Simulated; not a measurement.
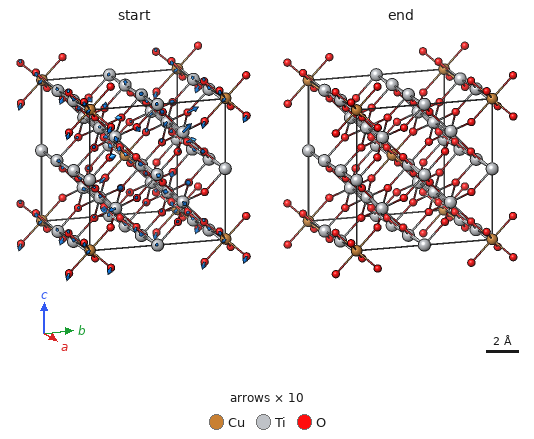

The structure of a defect cell of composition Cu$_{2}$Ti$_{22}$O$_{48}$ before (left) and after (right) a relaxation, at one scale. The blue arrows give the displacements, magnified 10 times.

A ball-and-stick model of the cell of the calculation, reduced to other axes, seen slightly off an axis. Lengths and directions refer to the drawn axes.

Theory: DFT, PBEsol, PAW, plane waves. Settings: plane-wave cutoff 420 eV; k-point mesh 1 × 1 × 1; mesh shifted by (0.25, 0.25, 0.25); collinear spin; atoms relaxed in a fixed cell; force threshold 0.03 eV/Å; at most 80 steps.

**What changed between the two?**

A Ti atom moves most: 0.088 Å along [−1 3 2]. By element the largest moves are Ti 0.088 Å, O 0.085 Å, Cu 0.039 Å. The cell doesn't change. Among the contacts that change: O–Ti 1.874 → 1.990 Å, Ti–Ti 2.881 → 2.963 Å, Cu–O 1.916 → 1.996 Å, O–Ti 2.020 → 1.941 Å. Bond angles that change, for instance: Ti–O–Ti 95.8° → 100.2°, Ti–O–Ti 133.1° → 128.8°, Ti–O–Ti 128.5° → 132.7°. The energy falls by 0.724 eV per cell of the calculation in 8 geometry steps. The largest force component goes from 1.7 to 0.022 eV/Å.

The run behind this (72 atoms in its input, 3 SCF iterations) took 7.6 s on one NVIDIA GB200 GPU, with 8 threads of Arm Neoverse V2. Launch command: `dft run in.yaml --threads 8 --pin off --max-ram 118750MiB --runs-dir r --events-out ev --progress --plain --backend cuda --devices 0, --max-vram 170GiB`. The host was shared, and the program was a development build.
